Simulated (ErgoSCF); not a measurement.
**SiNH2F (SMILES N[Si]F), step by step**

Wanted: the energy (CAM-B3LYP/STO-3G), then the energy (CAM-B3LYP/cc-pVDZ), then the energy (CAM-B3LYP/cc-pVTZ) of SiNH2F. 

The calculation is run with ErgoSCF 3.8.

### 1 The structure to begin with

SiNH2F has 5 atoms, charge 0, and is taken as a singlet. SMILES: `N[Si]F`. The shape is that of a PBE0-D4/def2-TZVP optimisation. This is one conformer, not always the lowest.

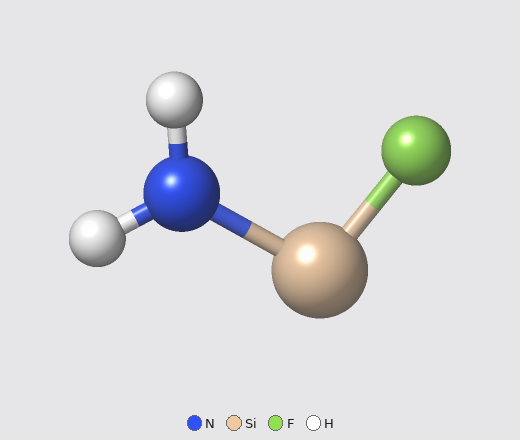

The structure, seen from a chosen angle (nitrogen blue, silicon light orange, fluorine green, hydrogen white).

### 2 The energy at CAM-B3LYP/STO-3G (run 1)

File run.inp:

```
set_nthreads("env")
molecule_inline
N     -0.79614162     0.45372324    -0.62568832
Si     0.25719173    -2.14219353     0.95450067
F      2.95817728    -1.03708170     1.89256071
H      0.16138261     2.09684011    -0.79538573
H     -2.48631266     0.48962804    -1.50422200
EOF
scf.output_mulliken_pop = 1
basis = "STO-3G"
scf.convergence_threshold = 1e-06
scf.use_diagonalization = 1
scf.max_number_of_iterations = 70
tmpdir = "."
run "Camb3lyp"
```

The basis set STO-3G is read from a file made from the Basis Set Exchange's data (not shown).

Started as:

```sh
$ ergo run.inp
```

The program printed, cut to the lines that bear on the results:

```text
[...]
INSC SCF_general constructor, number of basis functions: 21
[...]
INSC Energy   1 =       -393.84850881993
[...]
INDE E_LUMO =          0.18789289489
[...]
INSC Energy  15 =       -439.66484360590  ( diff     -0.000000000011937 )
[...]
RESC CONVERGED after  15 iterations.
RESC FINAL ENERGY:       -439.66484360590
[...]
INSC SCF: dipole_moment_x [atomic units] =      -0.27597929
INSC SCF: dipole_moment_y [atomic units] =       0.33030278
INSC SCF: dipole_moment_z [atomic units] =      -0.27365672
[...]
```

Run time: 3.3 s. Hardware: 1 thread of Arm Neoverse N1, shared host; peak memory 0.26 GiB.

### 3 A single-point energy at CAM-B3LYP/cc-pVDZ (run 2)

run.inp, as its differences from that of step 2:

```diff
@@ -9,3 +9,3 @@
 scf.output_mulliken_pop = 1
-basis = "STO-3G"
+basis = "cc-pVDZ"
 scf.convergence_threshold = 1e-06
```

The basis set cc-pVDZ is read from a file made from the Basis Set Exchange's data (not shown).

Started as:

```sh
$ ergo run.inp
```

The program printed, cut to the lines that bear on the results:

```text
[...]
INSC SCF_general constructor, number of basis functions: 56
[...]
INSC Energy   1 =       -196.01979909686
[...]
INDE E_LUMO =          0.01134319700
[...]
INSC Energy  16 =       -445.30375958161  ( diff     -0.000000000286491 )
[...]
RESC CONVERGED after  16 iterations.
RESC FINAL ENERGY:       -445.30375958161
[...]
INSC SCF: dipole_moment_x [atomic units] =      -0.61672931
INSC SCF: dipole_moment_y [atomic units] =       0.56067386
INSC SCF: dipole_moment_z [atomic units] =      -0.54036184
[...]
```

Run time: 42 s. Hardware: 1 thread of Arm Neoverse N1, shared host; peak memory 0.26 GiB.

### 4 A single-point energy at CAM-B3LYP/cc-pVTZ (run 3)

run.inp, as its differences from that of step 3:

```diff
@@ -9,3 +9,3 @@
 scf.output_mulliken_pop = 1
-basis = "cc-pVDZ"
+basis = "cc-pVTZ"
 scf.convergence_threshold = 1e-06
```

The basis set cc-pVTZ is read from a file made from the Basis Set Exchange's data (not shown).

Started as:

```sh
$ ergo run.inp
```

The program printed, cut to the lines that bear on the results:

```text
[...]
INSC SCF_general constructor, number of basis functions: 122
[...]
INSC Energy   1 =       -105.49762260861
[...]
INDE E_LUMO =          0.00286691899
[...]
INSC Energy  17 =       -445.39340179481  ( diff     -0.000000000017167 )
[...]
RESC CONVERGED after  17 iterations.
RESC FINAL ENERGY:       -445.39340179481
[...]
INSC SCF: dipole_moment_x [atomic units] =      -0.59564685
INSC SCF: dipole_moment_y [atomic units] =       0.52413151
INSC SCF: dipole_moment_z [atomic units] =      -0.51491504
[...]
```

It took 8.8 min on 1 thread of Arm Neoverse N1, shared host; peak memory 0.31 GiB.

### 5 Summary of results

| quantity | value |
| --- | --- |
| run 1, CAM-B3LYP/STO-3G: total energy | -439.66484 Eh |
| run 1, CAM-B3LYP/STO-3G: dipole moment | 1.30 D |
| run 2, CAM-B3LYP/cc-pVDZ: total energy | -445.30376 Eh |
| run 2, CAM-B3LYP/cc-pVDZ: dipole moment | 2.52 D |
| run 3, CAM-B3LYP/cc-pVTZ: total energy | -445.39340 Eh |
| run 3, CAM-B3LYP/cc-pVTZ: dipole moment | 2.40 D |

What this shows: Mulliken charges (run 1, CAM-B3LYP/STO-3G) run from -0.59 on N1 to +0.51 on Si2. Mulliken charges (run 2, CAM-B3LYP/cc-pVDZ) run from -0.34 on F3 to +0.36 on Si2.
